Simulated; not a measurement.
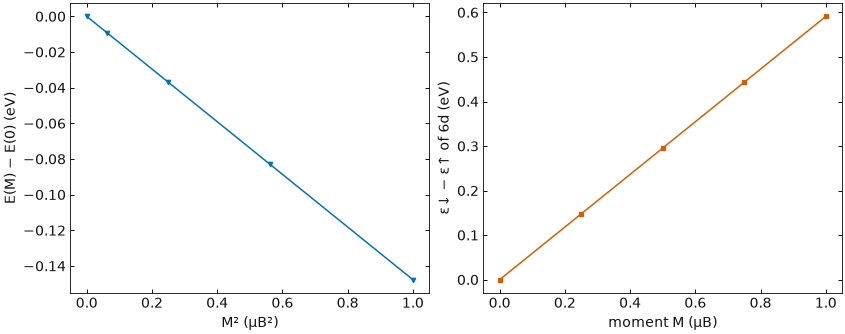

For Rf⁺ in [Rn] 5f14 6d1 7s2, the spin moment of the 6d shell is fixed at a series of values. Level of theory: scalar-relativistic Kohn-Sham, PBE, spin-polarised, spherical densities, finite nucleus. Computed with the in-house radial solver. The plot shows the energy and the exchange splitting.

**What is the spin-polarisation energy, and which exchange integral follows?**

The energy falls with the moment, to −0.148 eV at M = 1 μB, the largest moment run; with one electron or hole in the shell the exact energy would hardly depend on M, so most of the fall is the functional's fractional-spin error. A fit E = −I M²/4 gives an exchange integral I of about 0.59 eV, and the exchange splitting grows nearly in proportion to M, to 0.591 eV (0.59 eV per μB).

Timing: 5 timed runs behind this took 0.39 to 0.4 s of wall time each (median 0.4 s), on one thread (processor not recorded).
